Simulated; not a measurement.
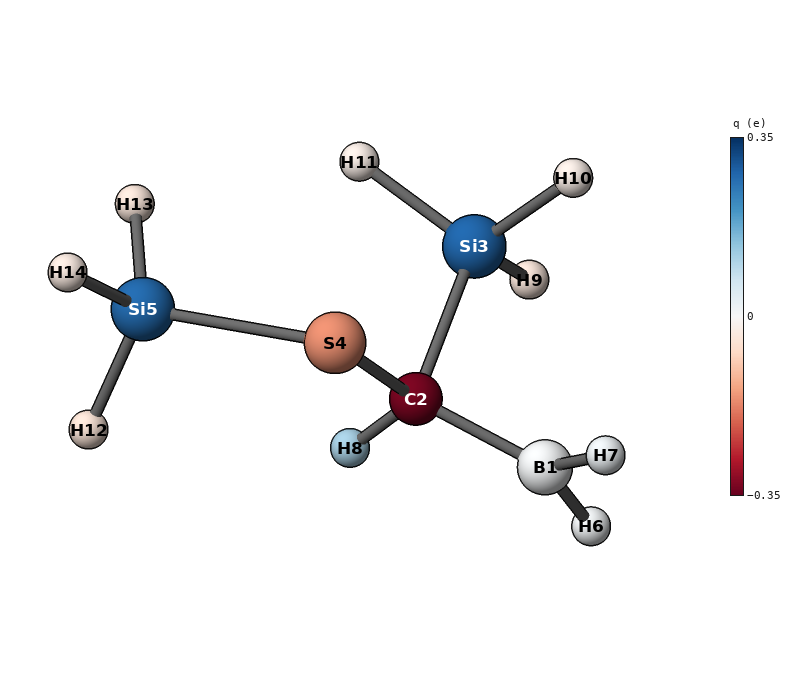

Atoms are coloured by their Mulliken charges. The geometry was computed by an optimisation with PBE-D4/def2-SVP. No frequency run is at hand to confirm it as a minimum. Level of theory: RKS PBE-D4/def2-SVP.

### Which atom carries the highest charge (most positive or least negative)?

Si3 (0.28 e).

### And the lowest?

C2 (−0.33 e).

List the Mulliken charges.

```
atom  value (e)
  B1       0.01
  C2      −0.33
 Si3       0.28
  S4      −0.16
 Si5       0.27
  H6       0.01
  H7       0.02
  H8       0.11
  H9      −0.04
 H10      −0.02
 H11      −0.02
 H12      −0.05
 H13      −0.04
 H14      −0.03
```

Mulliken values depend strongly on the basis set and can even reverse the polarity of a bond.

Timing: the run behind this (14 atoms in its input) took 21 s of wall time on 4 threads of Arm Neoverse V1. The host was shared, and the program was a development build.
